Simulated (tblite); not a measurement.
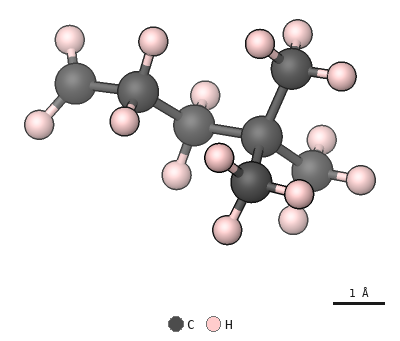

C₇H₁₅ (multiplicity 2), before the relaxation. Style: ball-and-stick. Shown from a free direction.

These are results of GFN2-xTB geometry optimisation, gas phase in tblite 0.8.0, not measurements.

```xyz
22

C     3.1050    0.3200    0.1561
C     1.7294   -0.1621    0.5116
C     0.6798    0.4199   -0.4061
C    -0.7916   -0.0092   -0.1332
C    -0.9531   -1.5406   -0.2636
C    -1.2397    0.4057    1.2828
C    -1.7084    0.6758   -1.1568
H     3.4726    1.2629    0.5650
H     3.6821   -0.1951   -0.5985
H     1.5338    0.1080    1.5665
H     1.7340   -1.2615    0.4652
H     0.9207    0.1559   -1.4440
H     0.7216    1.5214   -0.3467
H    -0.3894   -2.0832    0.4953
H    -2.0064   -1.8257   -0.1733
H    -0.6016   -1.8799   -1.2379
H    -1.0864    1.4843    1.4432
H    -0.6792   -0.1314    2.0635
H    -2.2980    0.1935    1.4508
H    -1.4340    0.3916   -2.1707
H    -2.7615    0.4027   -0.9939
H    -1.6399    1.7663   -1.0763
```

### Predict the outcome.

After 27 geometry steps the energy has fallen by 0.083 eV. The largest move after the best rigid fit is that of H8, 0.048 Å. Largest moves by element: H 0.048 Å, C 0.032 Å. Among the contacts that change: C2–C3 1.511 → 1.550 Å, C1–C2 1.500 → 1.470 Å, C1–H8 1.092 → 1.073 Å, C3–C4 1.557 → 1.539 Å. Among the angles between lasting bonds that change: C3–C2–H10 111.2° → 108.3°.

Final geometry:

```xyz
22

C     3.0778    0.3105    0.1694
C     1.7377   -0.1743    0.5313
C     0.6576    0.4223   -0.4074
C    -0.7885   -0.0176   -0.1190
C    -0.9432   -1.5326   -0.2671
C    -1.2236    0.4074    1.2851
C    -1.6931    0.6736   -1.1467
H     3.4345    1.2530    0.5377
H     3.6424   -0.1746   -0.6035
H     1.5008    0.1173    1.5563
H     1.7007   -1.2622    0.4495
H     0.9113    0.1446   -1.4330
H     0.7141    1.5109   -0.3372
H    -0.3848   -2.0609    0.5014
H    -1.9903   -1.8126   -0.1727
H    -0.5883   -1.8610   -1.2418
H    -1.0690    1.4749    1.4280
H    -0.6658   -0.1296    2.0479
H    -2.2802    0.1922    1.4300
H    -1.4152    0.3869   -2.1585
H    -2.7325    0.3958   -0.9869
H    -1.6129    1.7552   -1.0635
```

The GFN2-xTB geometry optimisation behind this (22 atoms in its input) took 0.13 s of wall time on one thread of Arm Neoverse V2, with a peak memory of 0.18 GiB. The host was shared with other jobs.
